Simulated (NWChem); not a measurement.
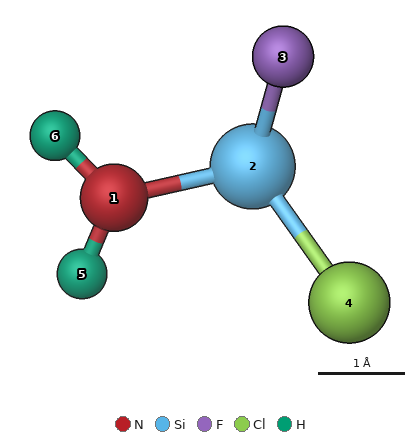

**Figure 1.** The structure (ball-and-stick view, seen at a tilt; atoms are numbered from 1 in the order of the input).

**Energy and gradient calculation of SiNH₂ClF (part 1 of 3)**

System: SiNH₂ClF, multiplicity 2.
Method: HF/3-21G, UHF (NWChem 7.3.0).

The geometry comes from this level: PBE0-D4/def2-TZVP.

Output:
```
Northwest Computational Chemistry Package (NWChem) 7.3.0
             --------------------------------------------------------

           Job information
           ---------------

    nwchem branch   = 7.3.0
    use scalapack   = T
    input           = clfh2nsi.nw
    prefix          = clfh2nsi.
    data base       = ./clfh2nsi.db
    status          = startup
    nproc           =        1

           Memory information
           ------------------

    heap     =     72089598 doubles =      550.0 Mbytes
    stack    =     72089595 doubles =      550.0 Mbytes
    global   =    144179200 doubles =     1100.0 Mbytes (distinct from heap & stack)
    total    =    288358393 doubles =     2200.0 Mbytes
    verify   = yes
    hardfail = no

           Directory information
           ---------------------

  0 permanent = .
  0 scratch   = .

                                NWChem Input Module
                                -------------------

                                     ClFH2NSi
                                     --------

                             Geometry "geometry" -> ""
                             -------------------------

 Output coordinates in a.u. (scale by  1.000000000 to convert to a.u.)

  No.       Tag          Charge          X              Y              Z
 ---- ---------------- ---------- -------------- -------------- --------------
    1 N                    7.0000    -0.85699080     1.41975124     0.10034446
    2 Si                  14.0000     0.82694415    -1.13591437    -0.89913169
    3 F                    9.0000     3.68628875    -0.65781366    -0.05914843
    4 Cl                  17.0000    -0.59639756    -4.26775748     0.90858032
    5 H                    1.0000    -2.76013398     1.34454014     0.13870590
    6 H                    1.0000    -0.21996412     3.17625167    -0.27684488

      Atomic Mass
      -----------

      N                 14.003070
      Si                27.976930
      F                 18.998400
      Cl                34.968850
      H                  1.007825

 Effective nuclear repulsion energy (a.u.)     215.5842679569

            Nuclear Dipole moment (a.u.)
            ----------------------------
        X                 Y               Z
 ---------------- ---------------- ----------------
    25.6360246300   -79.9159507900     2.8899581500

            XYZ format geometry
            -------------------
     6
 geometry
 N                    -0.45350003     0.75130006     0.05310001
 Si                    0.43760003    -0.60110004    -0.47580003
 F                     1.95070014    -0.34810002    -0.03130000
 Cl                   -0.31560002    -2.25840016     0.48080003
 H                    -1.46060011     0.71150005     0.07340001
 H                    -0.11640001     1.68080012    -0.14650001

 ==============================================================================
                                internuclear distances
 ------------------------------------------------------------------------------
       center one      |      center two      | atomic units |       a.u.
 ------------------------------------------------------------------------------
    2 Si               |   1 N                |     3.21963  |     3.21963
    3 F                |   2 Si               |     3.01828  |     3.01828
    4 Cl               |   2 Si               |     3.88615  |     3.88615
    5 H                |   1 N                |     1.90502  |     1.90502
    6 H                |   1 N                |     1.90614  |     1.90614
 ------------------------------------------------------------------------------
                         number of included internuclear distances:          5
 ==============================================================================

 ==============================================================================
                                 internuclear angles
 ------------------------------------------------------------------------------
        center 1       |       center 2       |       center 3       |  degrees
 ------------------------------------------------------------------------------
    2 Si               |   1 N                |   5 H                |   119.83
    2 Si               |   1 N                |   6 H                |   119.69
    5 H                |   1 N                |   6 H                |   111.98
    1 N                |   2 Si               |   3 F                |   106.46
    1 N                |   2 Si               |   4 Cl               |   107.68
    3 F                |   2 Si               |   4 Cl               |   110.19
 ------------------------------------------------------------------------------
                            number of included internuclear angles:          6
 ==============================================================================

 Summary of "ao basis" -> "" (spherical)
 ------------------------------------------------------------------------------
       Tag                 Description            Shells   Functions and Types
 ---------------- ------------------------------  ------  ---------------------
 *                           3-21G                    on all atoms

                      Basis "ao basis" -> "ao basis" (spherical)
                      -----
  [basis functions not shown]

 Summary of "ao basis" -> "ao basis" (spherical)
 ------------------------------------------------------------------------------
       Tag                 Description            Shells   Functions and Types
 ---------------- ------------------------------  ------  ---------------------
 N                           3-21G                   5        9   3s2p
 Si                          3-21G                   7       13   4s3p
 F                           3-21G                   5        9   3s2p
 Cl                          3-21G                   7       13   4s3p
 H                           3-21G                   2        2   2s

                                 NWChem SCF Module
                                 -----------------

                                     ClFH2NSi

  ao basis        = "ao basis"
  functions       =    48
  atoms           =     6
  alpha electrons =    25
  beta  electrons =    24
  charge          =   0.00
  wavefunction    = UHF
  input vectors   = atomic
  output vectors  = ./clfh2nsi.movecs
  use symmetry    = F
  symmetry adapt  = F

 Summary of "ao basis" -> "ao basis" (spherical)
 ------------------------------------------------------------------------------
       Tag                 Description            Shells   Functions and Types
 ---------------- ------------------------------  ------  ---------------------
 N                           3-21G                   5        9   3s2p
 Si                          3-21G                   7       13   4s3p
 F                           3-21G                   5        9   3s2p
 Cl                          3-21G                   7       13   4s3p
 H                           3-21G                   2        2   2s

 Forming initial guess at       0.0s

      Superposition of Atomic Density Guess
      -------------------------------------

 Sum of atomic energies:        -898.48058953

      Non-variational initial energy
      ------------------------------

 Total energy =    -899.529293
 1-e energy   =   -1674.082696
 2-e energy   =     558.969136
 HOMO         =      -0.134631
 LUMO         =       0.143643

 Starting SCF solution at       0.1s

 ----------------------------------------------
         Quadratically convergent UHF

 Convergence threshold     :          1.000E-08
 Maximum no. of iterations :           80
 Integral*density screening:          1.000E-10
 ----------------------------------------------

              iter       energy          gnorm     gmax       time
             ----- ------------------- --------- --------- --------
                 1     -898.9412317192  6.69D-01  1.32D-01      0.2
                 2     -898.9958234044  2.04D-01  4.89D-02      0.3
                 3     -899.0031713125  1.61D-02  4.36D-03      0.5
                 4     -899.0033256930  2.09D-04  5.18D-05      0.9
                 5     -899.0033257131  3.84D-08  1.61D-08      1.9
                 6     -899.0033257131  7.30D-10  1.99D-10      2.2

       Final UHF  results
       ------------------

         Total SCF energy =   -899.003325713065
      One electron energy =  -1675.082406639123
      Two electron energy =    560.494812969127
 Nuclear repulsion energy =    215.584267956932

                       Sz =      0.5000
                 Sz(Sz+1) =      0.7500
                      S^2 =      0.7557

        Time for solution =      2.1s

          Final alpha eigenvalues
          -----------------------

              1
    1 -104.0995
    2  -68.4197
    3  -26.1533
    4  -15.4974
    5  -10.4964
    6   -7.9615
    7   -7.9555
    8   -7.9551
    9   -6.2203
   10   -4.3186
   11   -4.3138
   12   -4.3117
   13   -1.5855
   14   -1.1856
   15   -1.1168
   16   -0.7661
   17   -0.6966
   18   -0.6740
   19   -0.6541
   20   -0.6301
   21   -0.5557
   22   -0.5084
   23   -0.4770
   24   -0.4649
   25   -0.3471
   26    0.1647
   27    0.1790
   28    0.2275
   29    0.3095
   30    0.3272
   31    0.4147
   32    0.4615
   33    0.5732
   34    0.6010
   35    0.7779

          Final beta eigenvalues
          ----------------------

              1
    1 -104.0978
    2  -68.4138
    3  -26.1495
    4  -15.4906
    5  -10.4945
    6   -7.9565
    7   -7.9542
    8   -7.9527
    9   -6.2100
   10   -4.3104
   11   -4.3083
   12   -4.2995
   13   -1.5737
   14   -1.1646
   15   -1.1014
   16   -0.7410
   17   -0.6913
   18   -0.6549
   19   -0.6385
   20   -0.6161
   21   -0.5247
   22   -0.4809
   23   -0.4726
   24   -0.4308
   25    0.0279
   26    0.2002
   27    0.2174
   28    0.2351
   29    0.3129
   30    0.3423
   31    0.4471
   32    0.4919
   33    0.5935
   34    0.6191
   35    0.7824

                    UHF Final Alpha Molecular Orbital Analysis
                    ------------------------------------------

 Vector   14  Occ=1.000000D+00  E=-1.185625D+00
              MO Center= -4.5D-01,  6.0D-01, -3.0D-02, r^2= 1.1D+00
   Bfn.  Coefficient  Atom+Function         Bfn.  Coefficient  Atom+Function
  ----- ------------  ---------------      ----- ------------  ---------------
     6      0.668975  1 N  s                  1     -0.214563  1 N  s
     2      0.189708  1 N  s

 Vector   15  Occ=1.000000D+00  E=-1.116778D+00
              MO Center= -2.4D-01, -1.9D+00,  3.4D-01, r^2= 1.4D+00
   Bfn.  Coefficient  Atom+Function         Bfn.  Coefficient  Atom+Function
  ----- ------------  ---------------      ----- ------------  ---------------
    37      0.537747  4 Cl s                 41      0.514632  4 Cl s
    33     -0.438926  4 Cl s                  6     -0.175102  1 N  s

 Vector   16  Occ=1.000000D+00  E=-7.660848D-01
              MO Center=  8.8D-01, -3.0D-01, -9.0D-02, r^2= 2.8D+00
   Bfn.  Coefficient  Atom+Function         Bfn.  Coefficient  Atom+Function
  ----- ------------  ---------------      ----- ------------  ---------------
    15      0.364811  2 Si s                 29     -0.320743  3 F  px
    25     -0.296749  3 F  px                11     -0.232362  2 Si s
    28     -0.211410  3 F  s

 Vector   17  Occ=1.000000D+00  E=-6.965828D-01
              MO Center= -3.5D-01,  6.7D-01,  1.3D-02, r^2= 1.9D+00
   Bfn.  Coefficient  Atom+Function         Bfn.  Coefficient  Atom+Function
  ----- ------------  ---------------      ----- ------------  ---------------
     3      0.267506  1 N  px                 7      0.266526  1 N  px
     8      0.238403  1 N  py                 4      0.235336  1 N  py
    47      0.209760  6 H  s                 45     -0.184461  5 H  s

 Vector   18  Occ=1.000000D+00  E=-6.739731D-01
              MO Center=  1.3D+00, -1.3D-01, -2.6D-02, r^2= 2.0D+00
   Bfn.  Coefficient  Atom+Function         Bfn.  Coefficient  Atom+Function
  ----- ------------  ---------------      ----- ------------  ---------------
    31      0.385209  3 F  pz                27      0.346239  3 F  pz
    30      0.287129  3 F  py                26      0.256585  3 F  py
     4     -0.165772  1 N  py

 Vector   19  Occ=1.000000D+00  E=-6.540872D-01
              MO Center=  1.6D+00, -2.9D-01, -7.8D-02, r^2= 1.4D+00
   Bfn.  Coefficient  Atom+Function         Bfn.  Coefficient  Atom+Function
  ----- ------------  ---------------      ----- ------------  ---------------
    31      0.379148  3 F  pz                27      0.336299  3 F  pz
    30     -0.333025  3 F  py                26     -0.294929  3 F  py
    29     -0.183369  3 F  px                25     -0.163707  3 F  px

 Vector   20  Occ=1.000000D+00  E=-6.300844D-01
              MO Center=  9.7D-01, -3.2D-01, -3.2D-02, r^2= 2.9D+00
   Bfn.  Coefficient  Atom+Function         Bfn.  Coefficient  Atom+Function
  ----- ------------  ---------------      ----- ------------  ---------------
    29      0.373303  3 F  px                25      0.324142  3 F  px
    30     -0.274120  3 F  py                26     -0.243161  3 F  py
     7      0.200798  1 N  px                 3      0.188628  1 N  px
    16     -0.158187  2 Si px

 Vector   21  Occ=1.000000D+00  E=-5.556785D-01
              MO Center=  5.4D-02, -1.3D+00,  2.1D-01, r^2= 3.4D+00
   Bfn.  Coefficient  Atom+Function         Bfn.  Coefficient  Atom+Function
  ----- ------------  ---------------      ----- ------------  ---------------
    40      0.311467  4 Cl pz                44      0.256304  4 Cl pz
    30     -0.242871  3 F  py                39     -0.236113  4 Cl py
     8     -0.223825  1 N  py                17      0.219098  2 Si py
    26     -0.203885  3 F  py                43     -0.183190  4 Cl py
     4     -0.171146  1 N  py                 6      0.168604  1 N  s

 Vector   22  Occ=1.000000D+00  E=-5.083957D-01
              MO Center= -1.4D-01, -7.9D-01,  1.2D-01, r^2= 3.4D+00
   Bfn.  Coefficient  Atom+Function         Bfn.  Coefficient  Atom+Function
  ----- ------------  ---------------      ----- ------------  ---------------
     9      0.357060  1 N  pz                39      0.315150  4 Cl py
     5      0.282759  1 N  pz                43      0.283397  4 Cl py
    18      0.194672  2 Si pz                40      0.187867  4 Cl pz
    31     -0.165978  3 F  pz                19     -0.153307  2 Si s

 Vector   23  Occ=1.000000D+00  E=-4.769707D-01
              MO Center= -2.7D-01, -2.2D+00,  4.5D-01, r^2= 1.5D+00
   Bfn.  Coefficient  Atom+Function         Bfn.  Coefficient  Atom+Function
  ----- ------------  ---------------      ----- ------------  ---------------
    38      0.546824  4 Cl px                42      0.475079  4 Cl px
    34     -0.252462  4 Cl px                39     -0.203559  4 Cl py
    43     -0.166643  4 Cl py

 Vector   24  Occ=1.000000D+00  E=-4.648662D-01
              MO Center= -3.5D-01, -9.9D-01,  3.1D-01, r^2= 3.3D+00
   Bfn.  Coefficient  Atom+Function         Bfn.  Coefficient  Atom+Function
  ----- ------------  ---------------      ----- ------------  ---------------
    40     -0.375802  4 Cl pz                 9      0.368809  1 N  pz
    44     -0.324481  4 Cl pz                 5      0.288950  1 N  pz
    39     -0.277259  4 Cl py                43     -0.240060  4 Cl py
    36      0.172578  4 Cl pz                 6      0.169037  1 N  s

 Vector   25  Occ=1.000000D+00  E=-3.470627D-01
              MO Center=  2.0D-01, -7.2D-01, -5.8D-01, r^2= 3.1D+00
   Bfn.  Coefficient  Atom+Function         Bfn.  Coefficient  Atom+Function
  ----- ------------  ---------------      ----- ------------  ---------------
    19      0.682190  2 Si s                 18     -0.360670  2 Si pz
     9      0.354705  1 N  pz                44      0.304028  4 Cl pz
    40      0.252016  4 Cl pz                 5      0.233544  1 N  pz
    22     -0.211487  2 Si pz                41     -0.201950  4 Cl s
    31      0.169450  3 F  pz                11     -0.165915  2 Si s

 Vector   26  Occ=0.000000D+00  E= 1.646918D-01
              MO Center=  4.5D-01, -4.7D-01, -6.7D-01, r^2= 4.0D+00
   Bfn.  Coefficient  Atom+Function         Bfn.  Coefficient  Atom+Function
  ----- ------------  ---------------      ----- ------------  ---------------
    21      0.960097  2 Si py                41      0.906235  4 Cl s
    20      0.851849  2 Si px                43      0.559296  4 Cl py
    22     -0.492797  2 Si pz                19     -0.479390  2 Si s
    28     -0.327665  3 F  s                 44     -0.317225  4 Cl pz
    46      0.257123  5 H  s                 17      0.241417  2 Si py
```

Run time: the NWChem run behind this (6 atoms in its input) needed 3.9 s of wall time on one thread of Intel Xeon Platinum 8488C (Sapphire Rapids). Command: `nwchem clfh2nsi.nw > clfh2nsi.out`. The host was shared with other jobs.
